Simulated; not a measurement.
# Au(100) / 1 layer LiH / Pt(100): current against voltage, part 2 of 2

How much leaks through the barrier in Au(100) / 1 layer LiH / Pt(100)?

unnamed code; plane-wave DFT, PBE+D3(BJ), PAW files; relaxation of a short slab with its lowest layers held; PAW set soft_1 (the session's first sound run).

So far. Step 2 (Relaxing the junction's middle): One spacing between layers goes from 2.90 Å at the start to 1.90 Å. The largest force component on a free atom ends at 0.0014 eV/Å, under the tolerance of 0.03, after 11 steps.

**3. The bias sweep**

This step: plane-wave DFT, PBE, PAW files; density and current solved under bias between two reservoirs (Landauer), middle relaxed in a short slab, bulk layers laid on; PAW set soft_1.

System of this step: Au(100) / 1 layer LiH / Pt(100). The cell holds 28 atoms: 13 Au, 1 H, 1 Li and 13 Pt. Its edges and angles: a = 2.884 Å, b = 2.884 Å, c = 64.083 Å, α = 90.0°, β = 90.0°, γ = 90.0°. It derives from LiH and Au and Pt. Regions: left lead, 13 atoms (13 Au); barrier, 2 atoms (1 H and 1 Li); right lead, 13 atoms (13 Pt). Vacuum lies along c.

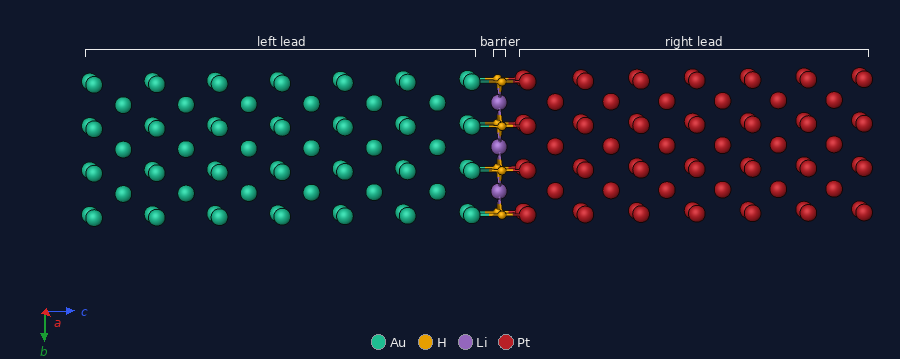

The cell of this step (gold teal, hydrogen orange, lithium purple, platinum red). 1×3×1 cells are drawn. Some periodic images of atoms are drawn too.

Input file input.yaml:

```yaml
crystal:
  lattice:
    - [2.8837582304, 0.0, 0.0]
    - [0.0, 2.8837582304, 0.0]
    - [0.0, 0.0, 64.0826909953]
  atoms:
    - { symbol: Au, position: [0.0, 0.0, 0.1092338647] }
    - { symbol: Au, position: [0.5, 0.5, 0.1410540797] }
    - { symbol: Au, position: [0.0, 0.0, 0.1728742946] }
    - { symbol: Au, position: [0.5, 0.5, 0.2046945095] }
    - { symbol: Au, position: [0.0, 0.0, 0.2365147244] }
    - { symbol: Au, position: [0.5, 0.5, 0.2683349393] }
    - { symbol: Au, position: [0.0, 0.0, 0.3001551542] }
    - { symbol: Au, position: [0.5, 0.5, 0.3319753692] }
    - { symbol: Au, position: [0.0, 0.0, 0.3637955841] }
    - { symbol: Au, position: [0.5, 0.5, 0.395615799] }
    - { symbol: Au, position: [0.0, 0.0, 0.4274360139] }
    - { symbol: Au, position: [0.5, 0.5, 0.4598377788] }
    - { symbol: Au, position: [0.0, 0.0, 0.4926033439] }
    - { symbol: H, position: [0.0, 0.0, 0.5231654945] }
    - { symbol: Li, position: [0.5, 0.5, 0.5223065837] }
    - { symbol: Pt, position: [0.0, 0.0, 0.5492756203] }
    - { symbol: Pt, position: [0.5, 0.5, 0.5795009229] }
    - { symbol: Pt, position: [0.0, 0.0, 0.6077977604] }
    - { symbol: Pt, position: [0.5, 0.5, 0.6360945979] }
    - { symbol: Pt, position: [0.0, 0.0, 0.6643914354] }
    - { symbol: Pt, position: [0.5, 0.5, 0.6926882729] }
    - { symbol: Pt, position: [0.0, 0.0, 0.7209851103] }
    - { symbol: Pt, position: [0.5, 0.5, 0.7492819478] }
    - { symbol: Pt, position: [0.0, 0.0, 0.7775787853] }
    - { symbol: Pt, position: [0.5, 0.5, 0.8058756228] }
    - { symbol: Pt, position: [0.0, 0.0, 0.8341724603] }
    - { symbol: Pt, position: [0.5, 0.5, 0.8624692978] }
    - { symbol: Pt, position: [0.0, 0.0, 0.8907661353] }
kpoints:
  mp_grid: { grid: [7, 7, 1] }
hamiltonian:
  xc: pbe
  pseudopotentials: { kind: paw, paw: { folder: soft_1 } }
scf:
  occupations: { method: fermi_dirac, width: 0.1 }
  max_iter: 80
output:
  current_voltage:
    leads: [[4, 6], [22, 24]]
    bias: [0.5, -0.5, 1.0, -1.0]
    kmesh: [20, 20]
    de: 0.036
    electrode_ends: [12, 15]
  write_potential: true
  write_density: true
  volumetric_format: npy
  elf: true
```

Command:

```console
> dft run input.yaml --threads 4 --pin off --max-ram 15360MiB --backend cpu --events-out ev --progress --plain --runs-dir out
```

Numbers of over 12 decimals in the logs are rounded to 6 here.

The program printed:

```text
[...]
Crystal: 28 atoms, lattice volume = 532.916 Å³
Basis set: ecut = 420 eV, 10355 PW (Γ)
Bands: 291, of which v1, the nominal top of the filled ones, is band 243 counted from 1 (242 counted from 0)
Symmetry: 8 space group operations
[...]
k-points: 10 of 49
[...]
SCF iter   1: F=—  HF=-334017.666760 eV  |F-HF|=—  |Δ(HF+E_count)|=         —  Δρ=7.24e-2  dr2=2.43e2  ethr=3.10e-3  ⟨swp⟩=6.0  Hψ=10950  notcnv=0  defer=112
[...]
SCF iter  12: F=-334007.030752 eV  HF=-334007.030753 eV  |F-HF|=6.77e-8  |Δ(HF+E_count)|=   1.89e-8  Δρ=1.87e-6  dr2=7.31e-8  ethr=2.06e-11  ⟨swp⟩=12.9  Hψ=14754  notcnv=0
SCF 1 converged in 12 iterations: F = -334007.030752 eV  dr2 = 7.31e-8
[...]
bias +0 V, iteration  1: dr2 2.51e-1 eV, mean Fermi level 16.1994 eV
bias +0 V, iteration  2: dr2 1.79e-2 eV, mean Fermi level 16.1961 eV
bias +0 V, iteration  3: dr2 1.64e-3 eV, mean Fermi level 16.2004 eV
bias +0 V, iteration  4: dr2 9.19e-5 eV, mean Fermi level 16.2012 eV
bias +0 V, iteration  5: dr2 2.36e-5 eV, mean Fermi level 16.2014 eV
bias +0 V, iteration  6: dr2 5.71e-6 eV, mean Fermi level 16.2014 eV
bias +0 V, iteration  7: dr2 2.77e-7 eV, mean Fermi level 16.2014 eV
bias +0 V, iteration  8: dr2 4.39e-8 eV, mean Fermi level 16.2014 eV
bias +0.5 V, iteration  1: dr2 6.88e1 eV, mean Fermi level 16.3601 eV
bias +0.5 V, iteration  2: dr2 1.30e1 eV, mean Fermi level 16.2828 eV
bias +0.5 V, iteration  3: dr2 8.68e-3 eV, mean Fermi level 16.2242 eV
bias +0.5 V, iteration  4: dr2 3.05e-3 eV, mean Fermi level 16.2236 eV
bias +0.5 V, iteration  5: dr2 1.10e-3 eV, mean Fermi level 16.2281 eV
bias +0.5 V, iteration  6: dr2 3.37e-5 eV, mean Fermi level 16.2259 eV
bias +0.5 V, iteration  7: dr2 3.01e-6 eV, mean Fermi level 16.2257 eV
bias +0.5 V, iteration  8: dr2 7.17e-7 eV, mean Fermi level 16.2257 eV
bias +0.5 V, iteration  9: dr2 1.99e-7 eV, mean Fermi level 16.2257 eV
bias +0.5 V, iteration 10: dr2 1.30e-8 eV, mean Fermi level 16.2257 eV
bias -0.5 V, iteration  1: dr2 1.42e-1 eV, mean Fermi level 16.1817 eV
bias -0.5 V, iteration  2: dr2 2.35e-2 eV, mean Fermi level 16.1783 eV
bias -0.5 V, iteration  3: dr2 3.57e-4 eV, mean Fermi level 16.1766 eV
bias -0.5 V, iteration  4: dr2 6.70e-5 eV, mean Fermi level 16.1763 eV
bias -0.5 V, iteration  5: dr2 6.97e-6 eV, mean Fermi level 16.1768 eV
bias -0.5 V, iteration  6: dr2 8.60e-7 eV, mean Fermi level 16.1767 eV
bias -0.5 V, iteration  7: dr2 1.96e-7 eV, mean Fermi level 16.1767 eV
bias -0.5 V, iteration  8: dr2 5.66e-8 eV, mean Fermi level 16.1767 eV
bias +1 V, iteration  1: dr2 2.17e0 eV, mean Fermi level 16.2725 eV
bias +1 V, iteration  2: dr2 4.09e-2 eV, mean Fermi level 16.2582 eV
bias +1 V, iteration  3: dr2 2.30e-3 eV, mean Fermi level 16.2588 eV
bias +1 V, iteration  4: dr2 8.03e-4 eV, mean Fermi level 16.2600 eV
bias +1 V, iteration  5: dr2 3.24e-4 eV, mean Fermi level 16.2591 eV
bias +1 V, iteration  6: dr2 6.52e-5 eV, mean Fermi level 16.2587 eV
bias +1 V, iteration  7: dr2 4.44e-6 eV, mean Fermi level 16.2587 eV
bias +1 V, iteration  8: dr2 2.98e-7 eV, mean Fermi level 16.2587 eV
bias +1 V, iteration  9: dr2 1.05e-8 eV, mean Fermi level 16.2587 eV
bias -1 V, iteration  1: dr2 1.82e0 eV, mean Fermi level 16.1680 eV
bias -1 V, iteration  2: dr2 3.07e-1 eV, mean Fermi level 16.1642 eV
bias -1 V, iteration  3: dr2 5.34e-3 eV, mean Fermi level 16.1623 eV
bias -1 V, iteration  4: dr2 7.88e-4 eV, mean Fermi level 16.1623 eV
bias -1 V, iteration  5: dr2 1.53e-4 eV, mean Fermi level 16.1632 eV
bias -1 V, iteration  6: dr2 7.31e-6 eV, mean Fermi level 16.1632 eV
bias -1 V, iteration  7: dr2 2.38e-6 eV, mean Fermi level 16.1631 eV
bias -1 V, iteration  8: dr2 6.43e-7 eV, mean Fermi level 16.1631 eV
bias -1 V, iteration  9: dr2 1.11e-7 eV, mean Fermi level 16.1631 eV
bias -1 V, iteration 10: dr2 2.62e-8 eV, mean Fermi level 16.1631 eV
transmission: 304 of 3036 steps passed
transmission: 611 of 3036 steps passed
[...]
transmission: 3036 of 3036 steps passed
[...]
SCF converged after 12 iterations
Free energy (F): -334007.030752 eV
[...]
Internal energy: -334006.350361 eV  (E = F + TS)
E sigma→0 (E₀):  -334006.690557 eV
Entropy (-TS):   -0.680392 eV (-24.300 meV/atom)
Fermi energy:    16.190772 eV
[...]
--- Band table (eV; the first three rows and the last of 10) ---
  k-point 0: bands = [... 239 lower, 15.0622, 15.1596, 15.3215, 15.3494, 15.4637, 15.4637, 15.5716, 15.8099, ... 44 higher]
  k-point 1: bands = [... 239 lower, 15.0848, 15.1585, 15.2603, 15.2769, 15.2802, 15.4893, 15.5661, 15.6595, ... 44 higher]
  k-point 2: bands = [... 239 lower, 15.3466, 15.4259, 15.5296, 15.6533, 15.8535, 15.8593, 16.0497, 16.1512, ... 44 higher]
  k-point 9: bands = [... 239 lower, 17.3726, 17.8844, 17.9842, 18.2113, 18.5226, 18.5783, 18.8374, 18.8813, ... 44 higher]
--- Current–voltage curve ---
  leads      : [4, 6] from 7.00 to 27.39 and [22, 24] from 37.14 to 57.08 Å, reservoirs outside 19.98 and 44.39
  electrodes : end at 31.57 and 35.20 Å
  density    : 309 bands, filled at a thermal energy of 1.000e-1 eV; current at 300 K
  bias (V)   current (A)   every other point   every other energy   edges, levels   drop (V)   electrons moved   misfit (meV)   iterations
        +0      0.0000e0            0.0000e0             0.0000e0        0.0000e0     +0.000            0.00e0           78.2   8
      +0.5     2.7263e-5           2.7793e-5            2.7268e-5       3.9800e-7     +0.269           2.11e-3          100.1   10
      -0.5    -2.7919e-5          -2.7345e-5           -2.7970e-5       8.0603e-8     -0.254          -3.93e-3           91.6   8
        +1     5.4573e-5           5.5477e-5            5.4571e-5       2.5159e-8     +0.551           4.56e-3          147.0   9
        -1    -5.1806e-5          -5.0625e-5           -5.1835e-5       2.8689e-8     -0.542          -9.78e-3          112.8   10
  At 0 V the conductance is 5.5356e-5 S, 6.6565e14 S/m².
```

Wall time 30 min (4 threads of Arm Neoverse V1, shared host); peak memory 4.2 GiB.

In the SCF lines HF is the Harris–Foulkes energy and dr2 the Hartree energy of the density residual, in eV; the loop may stop once dr2 is under the threshold and the program's other checks hold. Hψ counts applications of the Hamiltonian.

This step gave:

* free energy: -334007.0308 eV
* energy at zero smearing: -334006.6906 eV
* Fermi energy: 16.19 eV
* conductance at 0 V: 6.66e14 S/m²
* conductance at 0 V per cell: 0.7144 G₀
* current at 0.5 V: 2.73e-5 A
* voltage drop at 0.5 V: 0.2692 V
* current at -0.5 V: -2.79e-5 A
* voltage drop at -0.5 V: -0.2536 V
* current at 1 V: 5.46e-5 A
* voltage drop at 1 V: 0.5506 V
* current at -1 V: -5.18e-5 A
* voltage drop at -1 V: -0.5417 V
* cell area: 8.316 Å²
* I/V at the lowest positive bias, per cell: 0.7037 G₀

Cell area 8.316 Å². The current through one cell, I by bias:

| bias (V) | current through one cell, I (μA) |
| --- | --- |
| -1.000 | -51.8 |
| -0.500 | -27.9 |
| 0.000 | 0 |
| 0.500 | 27.3 |
| 1.000 | 54.6 |

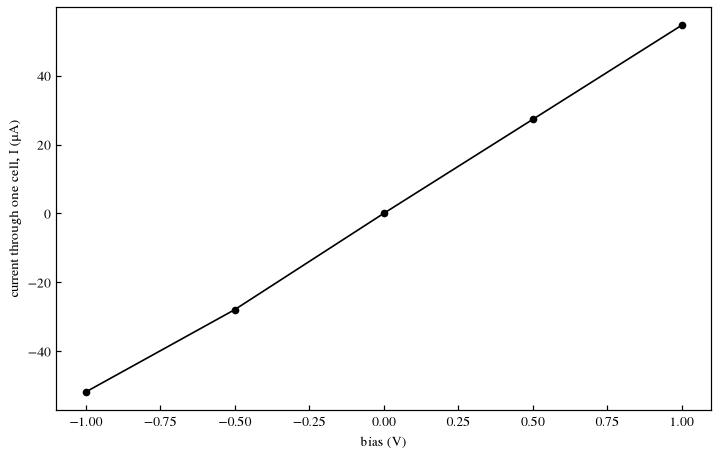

Current through one cell, I, plotted against bias.

Curves for up to five of the biases; the window between the two Fermi levels is ±V/2. The transmission per spin, zone mean by energy, zero at the mean Fermi level; read off at these points:

```
energy (eV)    0 V  0.5 V  -0.5 V    1 V   -1 V
      -0.70      -      -       -  0.622  0.457
      -0.60      -      -       -  0.638  0.490
      -0.50      -  0.666   0.515  0.660  0.536
      -0.40      -  0.673   0.558  0.668  0.532
      -0.30      -  0.682   0.596  0.682  0.540
      -0.20  0.699  0.688   0.703  0.696  0.591
      -0.14  0.705  0.709   0.746  0.711  0.609
      -0.10  0.702  0.707   0.754  0.717  0.639
      -0.04  0.720  0.708   0.722  0.714  0.710
       0.00  0.717  0.703   0.716  0.699  0.765
       0.04  0.714  0.720   0.728  0.702  0.785
       0.10  0.710  0.719   0.726  0.720  0.780
       0.20  0.708  0.697   0.730  0.728  0.759
       0.22  0.709  0.693   0.731  0.719  0.763
       0.25  0.703  0.698   0.723  0.750  0.755
       0.30      -  0.715   0.709  0.725  0.743
       0.40      -  0.738   0.704  0.715  0.728
       0.43      -  0.748   0.682  0.714  0.712
       0.50      -  0.706   0.708  0.710  0.701
       0.60      -      -       -  0.702  0.699
       0.70      -      -       -  0.690  0.686
```

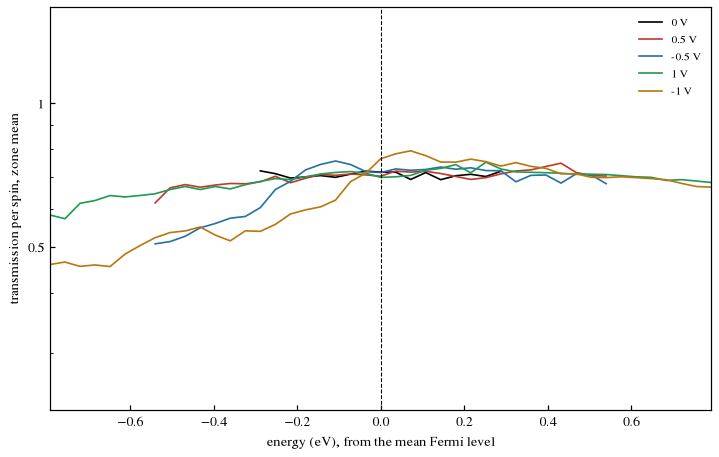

Transmission per spin, zone mean, plotted against energy.

Open channels of the leads at 0 V, zone mean against energy, zero at the Fermi level:

```csv
energy (eV),channels left,channels right
-0.288,0.902,2.56
-0.252,0.902,2.55
-0.216,0.912,2.48
-0.180,0.922,2.51
-0.144,0.932,2.41
-0.108,0.932,2.37
-0.072,0.943,2.31
-0.036,0.943,2.19
0.000,0.953,2.08
0.036,0.953,1.84
0.072,0.922,1.81
0.108,0.943,1.81
0.144,0.953,1.73
0.180,0.963,1.69
0.216,0.963,1.67
0.252,0.963,1.66
0.288,0.983,1.49
```

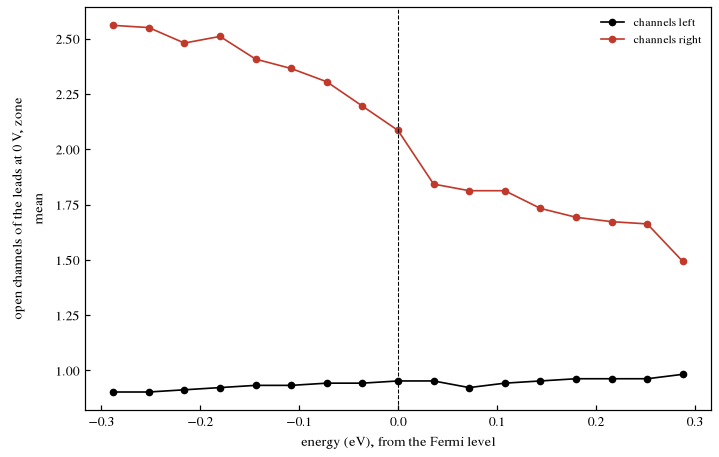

Open channels of the leads at 0 V, zone mean against energy.

Table of Hartree potential energy less that at 0 V, planar mean by z:

```csv
z (Å),0.5 V (eV),-0.5 V (eV),1 V (eV),-1 V (eV)
5,0.242,-0.235,0.483,-0.465
10,0.243,-0.243,0.496,-0.482
15,0.155,-0.160,0.321,-0.329
20,0.103,-0.1000,0.211,-0.216
25,0.0974,-0.0999,0.188,-0.219
30,0.0872,-0.0883,0.178,-0.194
35,-0.0488,0.0776,-0.115,0.181
40,-0.160,0.153,-0.326,0.313
45,-0.167,0.152,-0.342,0.320
50,-0.208,0.207,-0.410,0.426
55,-0.222,0.223,-0.437,0.456
60,-0.153,0.167,-0.310,0.334
```

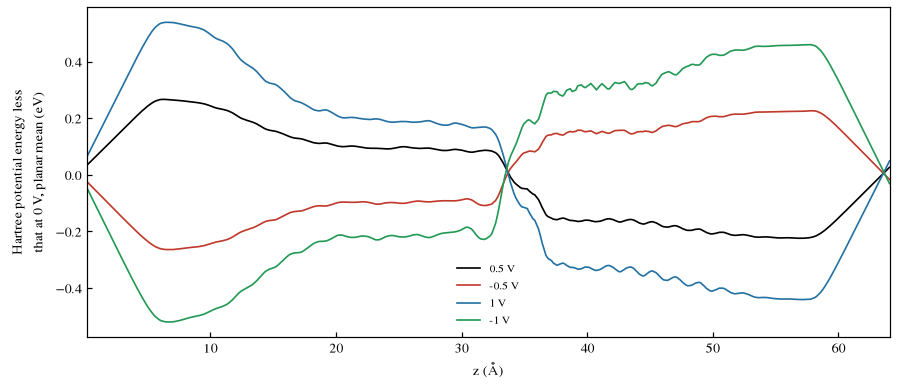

Hartree potential energy less that at 0 V, planar mean against z.

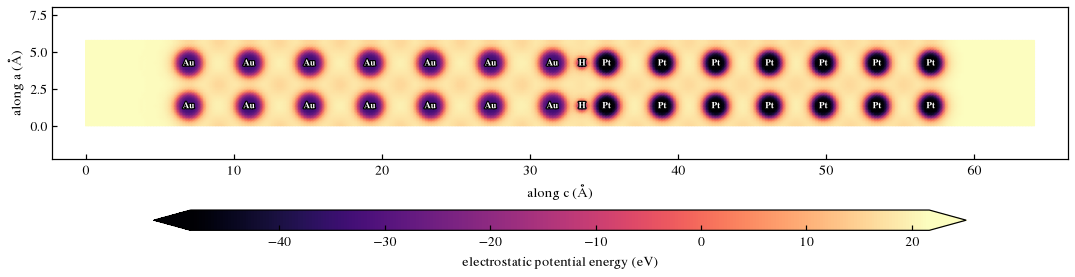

Electrostatic potential energy in the ca plane at fractional y = 0.000, with atoms of Au and H and Pt within 0.2 Å of it. With pseudopotentials it is smooth inside the atoms' cores, unlike the true potential. The map starts off the cell's origin, so that atoms lie inside it.

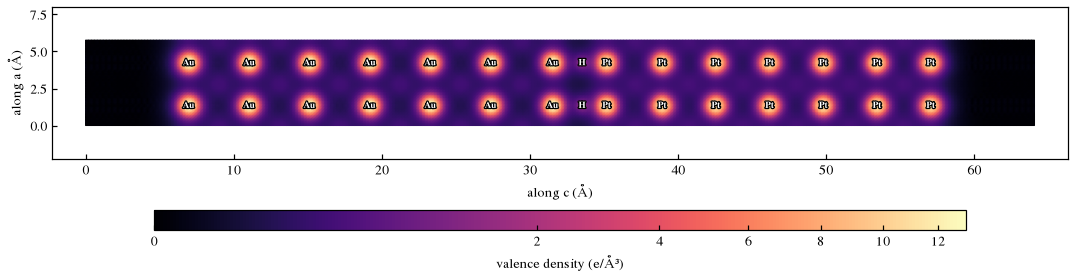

Valence density in the ca plane at fractional y = 0.000, with atoms of Au and H and Pt within 0.2 Å of it. It is the smooth field of the valence electrons, not physical close to the nuclei. The map starts off the cell's origin, so that atoms lie inside it. The colour scale is stretched toward low values.

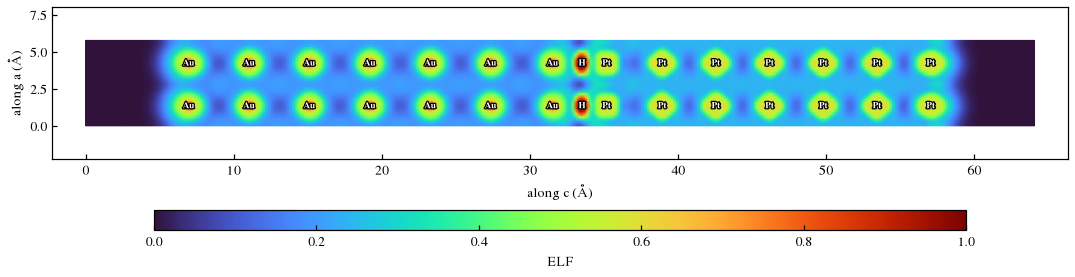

ELF in the ca plane at fractional y = 0.000, with atoms of Au and H and Pt within 0.2 Å of it. It is the smooth field of the valence electrons, not physical close to the nuclei. The map starts off the cell's origin, so that atoms lie inside it.

The biased cycles converged, and the potential of a lead differs from one period to the next by at most 147 meV, more than the few hundredths of an eV wanted.

By hand: at 1 V the transmission averages 0.705 per spin between −V/2 and V/2, so I ≈ G0 T V = 7.748×10⁻⁵ S × 0.705 × 1 V = 5.5e-5 A, against 5.5e-5 A from the program's sum.

**4. Slope of the curve**

This step: plane-wave DFT, PBE, PAW files; density and current solved under bias between two reservoirs (Landauer), differences of the sweep; PAW set soft_1.

Table of dI/dV by differences by bias:

| bias (V) | dI/dV by differences (G0 a cell) |
| --- | --- |
| -0.750 | 0.617 |
| -0.250 | 0.721 |
| 0.250 | 0.704 |
| 0.750 | 0.705 |

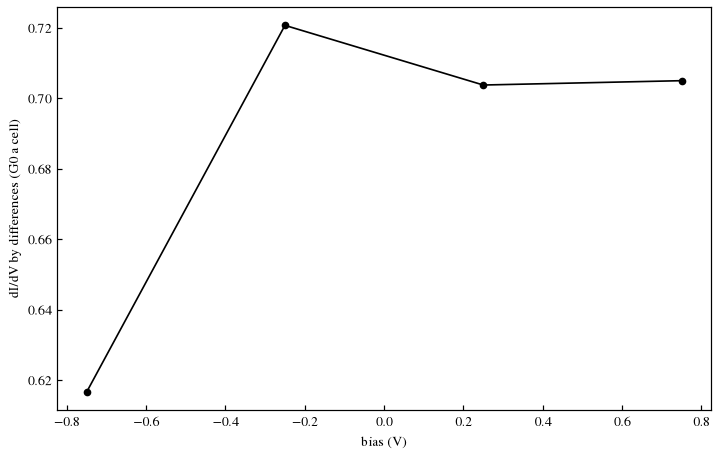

dI/dV by differences against bias.

Rectification, by row:

```csv
|V| (V),I(+V) / |I(-V)|
0.5,0.9765
1,1.053
```

**5. Outcome**

```yaml
conductance_at_0_v: 6.7e14 S/m²
current_density_at_minus_1_v: -6.23e14 A/m²
current_density_at_minus_0p5_v: -3.36e14 A/m²
current_density_at_0p5_v: 3.28e14 A/m²
current_density_at_1_v: 6.56e14 A/m²
voltage_drop_at_1_v: 0.551 V
```

The junction passes 6.6e14 A/m² at 1 V and has a conductance of 6.7e14 S/m² at 0 V. With 0.71 G0 per surface cell the junction passes 75 % of the leads' 0.95 channels, far from deep tunnelling. 55.1 % of the bias falls between the cuts in the two leads at 1 V, the rest at the reservoirs. From 0.5 to 1 V in size, I/V changes by a factor of 1.0 on the positive branch (near linear) and 0.93 on the negative one (near linear). At ±1 V the two directions differ by 5.3 % (9.6 % on the half mesh), too little to show a rectification. The leads' potential fails to repeat by up to 147 meV, more than the few hundredths of an eV wanted. On every other k-point the current differs by up to 2.3 % (at -1 V), a sign, though no proof, that the mesh serves. So thin a layer is no tunnel barrier yet. Spin-orbit coupling is left out, which matters for Au and Pt. The LiH is strained by -0.12 % in plane. Pt(100) is stretched by 4.0 % in plane to fit Au(100).

[Logs are printed without paths, hosts, clocks, repeated set-up lines and the standing remarks that a program may print on its own settings, such as how far it seeks lower states.]

[Hosts, paths, dates, database ids (printed as entryN), source tags and the programs' standing remarks are cut or masked in the printed files.]
